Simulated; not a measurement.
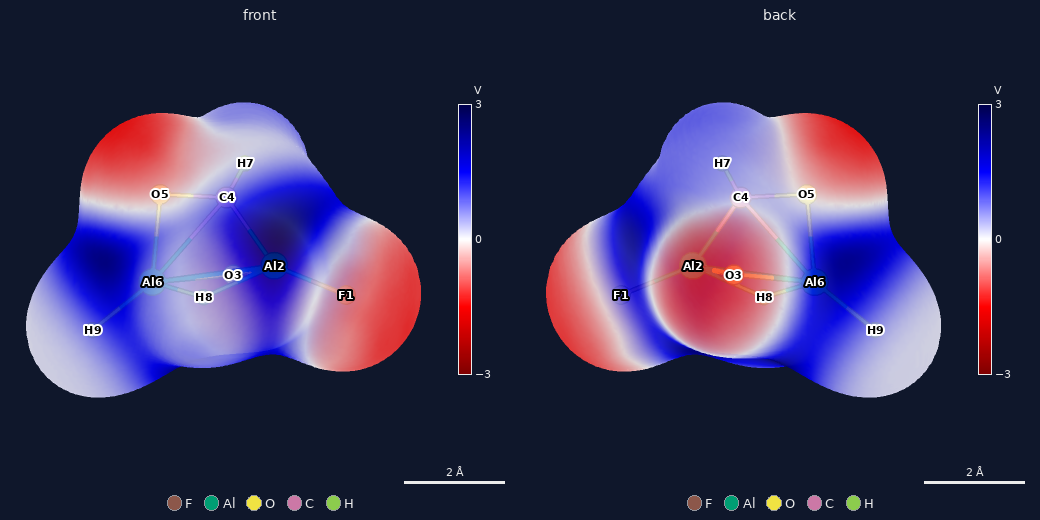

The picture shows: CH₃Al₂FO₂. The molecular electrostatic potential painted on the density surface at 0.002 e/bohr³, seen from the front and from behind; the colour scale runs from red (negative) to blue (positive).

Theory: RKS B3LYP/def2-SVP.

```xyz
9

F    -1.4431    0.6230    2.5554
Al   -0.6008    0.4560    1.1359
O     0.3895   -0.9552    0.4950
C     1.1161    0.5441    0.2036
O     1.0515    0.5918   -1.1535
Al   -0.2333   -0.6376   -1.2056
H     2.1361    0.4843    0.6134
H    -1.5130    0.3857   -0.3229
H    -0.8145   -1.5383   -2.3384
```

**Which sites attract a positive test charge, and which a negative one?**

A positive charge is drawn to the negative regions and a negative charge to the positive ones. The most negative region (about −1.4 V) lies over O5, the most positive (about +2.6 V) over Al2 and Al6. O5 is a likely acceptor of a hydrogen bond.

Run time: the B3LYP/def2-SVP relaxation behind this (9 atoms in its input) took 71 s of wall time on 2 threads of Arm Neoverse V2, with a peak memory of 0.23 GiB. The host was shared, and the program was a development build.
